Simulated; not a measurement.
# Single-point calculation, with input and output: LuP

LuP (2 atoms in the cell), set up with DFT, b3-lyp, all-electron LAPW.

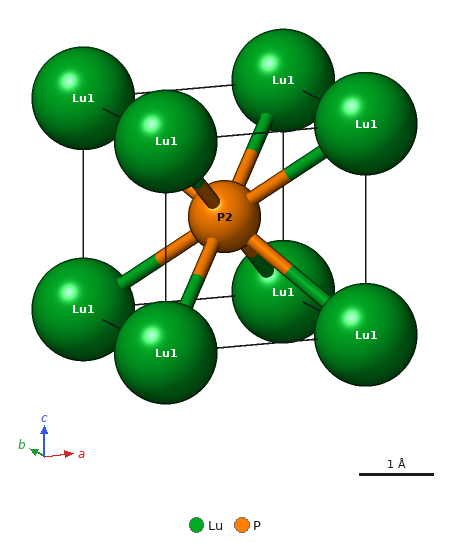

Figure 1. The input geometry (ball-and-stick view of the cell of the calculation, seen slightly off an axis; atoms are numbered from 1 in the order of the input). Near neighbours in the crystal (not all of them lie inside the picture): Lu has 8 P at 2.55 Å; P has 8 Lu at 2.55 Å.

**The input**
```yaml
crystal:
  lattice:
    - [2.9439247259, 0.0, 0.0]
    - [0.0, 2.9439247259, 0.0]
    - [0.0, 0.0, 2.9439247259]
  atoms:
    - { symbol: Lu, position: [0.0, 0.0, 0.0] }
    - { symbol: P, position: [0.5, 0.5, 0.5] }
kpoints:
  mp_grid: { grid: [12, 12, 12] }
scf:
  occupations: { method: fermi_dirac, width: 0.1 }
  max_iter: 100
hamiltonian:
  xc: b3-lyp
  pseudopotentials: { kind: all_electron, lapw: { basis_error: 0.001 } }
output:
  forces: true
  stress: true
  eigenvalues: true
  populations: true
```

Run on 1 thread of Arm Neoverse V1, 24 GiB of memory available, shared host.

Launch command:
```bash
dft run input.yaml --threads 1 --pin off --max-ram 2048MiB --backend cpu --events-out ev --progress --plain --runs-dir out
```

**What the program printed**
```
Error: YAML parse error: error: line 15 column 7: hamiltonian.xc: unknown variant `b3-lyp`, expected one of `lda`, `lda-pw`, `pw92`, `pbe`, `pbesol`, `rpbe`, `revpbe`, `blyp`, `pbe0`, `revpbe0`, `b3lyp`, `b3lyp5`, `hse06`, `wpbeh`, `hiss`, `lc_wpbe`, `cam_b3lyp`, `hf`, `r2scan`, `r2scanh`, `r2scan0`, `r2scan50`
  --> <input>:15:7
   |
13 |   max_iter: 100
14 | hamiltonian:
15 |   xc: b3-lyp
   |       ^ hamiltonian.xc: unknown variant `b3-lyp`, expected one of `lda`, `lda-pw`, `pw92`, `pbe`, `pbesol`, `rpbe`, `revpbe`, `blyp`, `pbe0`, `revpbe0`, `b3lyp`, `b3lyp5`, `hse06`, `wpbeh`, `hiss`, `lc_wpbe`, `cam_b3lyp`, `hf`, `r2scan`, `r2scanh`, `r2scan0`, `r2scan50`
16 |   pseudopotentials: { kind: all_electron, lapw: { basis_error: 0.001 } …
17 | output:
   |
```

**What the run reported**

```csv
quantity,value
outcome,refused by the program
space group (tolerance 0.01 Å),Pm-3m (221)
```

A setting was made wrong on purpose: an unknown functional (`hamiltonian.xc`). The program refused the input: “YAML parse error: error: line 15 column 7: hamiltonian.xc: unknown variant `b3-lyp`, expected one of `lda`, `lda-pw`, `pw92`, `pbe`, `pbesol`, `rpbe`, `revpbe`, `blyp`, `pbe0`, `revpbe0`, `b3lyp`, `b3lyp5`, `hse06`, `wpbeh`, `hiss`, `lc_wpbe`, `cam_b3lyp`, `hf`, `r2scan`, `r2scanh`, `r2scan0`, `r2scan50` …”

Cost: the run behind this (2 atoms in its input) lasted 0.02 s of wall time on one thread of Arm Neoverse V1. The machine was shared, and the program was a development build.
